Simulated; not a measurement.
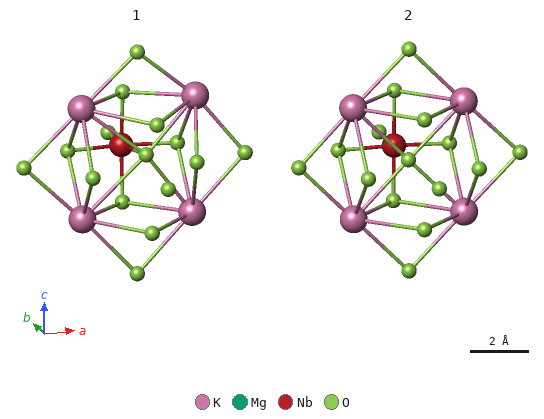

Two geometries of a defect cell of composition K₈MgNb₆O₂₄, drawn at one scale. One is the start of a relaxation, the other its converged end. A ball-and-stick model of the atoms within 4.2 Å of the atom that moves most (axes of the cell of the calculation (origin shifted)), seen slightly off an axis.

Level of theory: DFT, PBEsol, PAW, plane waves. Set-up: plane-wave cutoff 420 eV; k-point mesh 1 × 1 × 1; mesh shifted by (0.25, 0.25, 0.25); collinear spin; atoms relaxed in a fixed cell; force threshold 0.03 eV/Å; at most 80 steps.

**Which one is relaxed?**

Structure 1 is the relaxed one. The largest move is that of an O atom, 0.47 Å roughly along [1 −1 1]. By element the largest moves are O 0.47 Å, K 0.29 Å, Nb 0.13 Å, Mg 0.05 Å. The lattice vectors keep their values. Some distances before and after: Nb–O 1.992 → 2.424 Å, K–O 2.811 → 3.163 Å, Nb–O 1.992 → 1.753 Å, K–Nb 3.445 → 3.596 Å. Bond angles that change, for instance: K–O–K 178.9° → 161.3°, K–O–Nb 90.5° → 77.4°, K–O–K 179.0° → 166.1°. The energy falls by 1.555 eV per cell of the calculation in 26 geometry steps. Largest force component: 2 eV/Å at the start, 0.011 eV/Å at the end. The program noted that the starting moments weren't kept.

Limits of the set-up: the periodic images lie only 8.0 Å apart, so the values are limited by the cell's size.

Time and hardware: the PBEsol relaxation behind this (39 atoms in its input) took 29 s on one NVIDIA GB200 GPU, with 8 threads of Arm Neoverse V2. Command: `dft run in.yaml --threads 8 --pin off --max-ram 118750MiB --runs-dir r --events-out ev --progress --plain --backend cuda --devices 0, --max-vram 170GiB`. The host was shared, so the time is rough. The program was a development build.
